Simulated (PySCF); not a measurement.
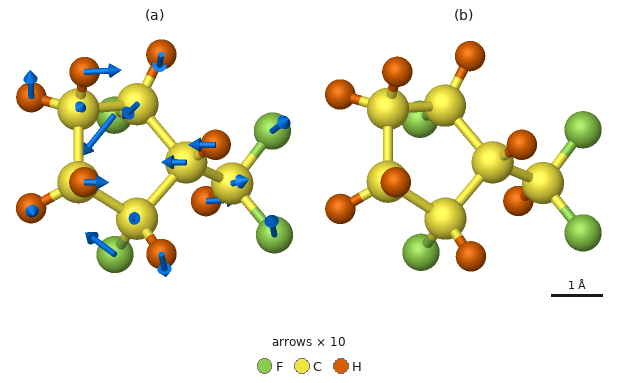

The structure of C6H8F4 before (left) and after (right) a relaxation, at one scale. The blue arrows give the displacements, magnified 10 times.

Style: ball-and-stick. Shown at a tilt.

The start comes from GFN2-xTB. Its atoms were then displaced at random by about 0.01 Å.

Level of theory: PBE0-D3(BJ)/def2-SVP geometry optimisation, gas phase in PySCF 2.14.0, density-fitted response routines. 

### What changed between the two?

The energy falls by 0.104 eV in 10 geometry steps. The atom that moves furthest after the best rigid fit is an F atom (0.11 Å). Largest moves by element: F 0.11 Å, H 0.08 Å, C 0.06 Å. Among the contacts that change: C–F 1.387 → 1.354 Å, C–H 1.074 → 1.101 Å, C–C 1.550 → 1.525 Å, C–C 1.486 → 1.507 Å. Bond angles that change, for instance: C–C–H 110.4° → 107.1°, C–C–H 111.3° → 113.4°.

The PBE0-D3(BJ)/def2-SVP geometry optimisation behind this (18 atoms in its input) took 1.9 min of wall time on one thread of Intel Xeon 6975P-C, with a peak memory of 0.75 GiB. The host was shared with other jobs, which can slow a run.
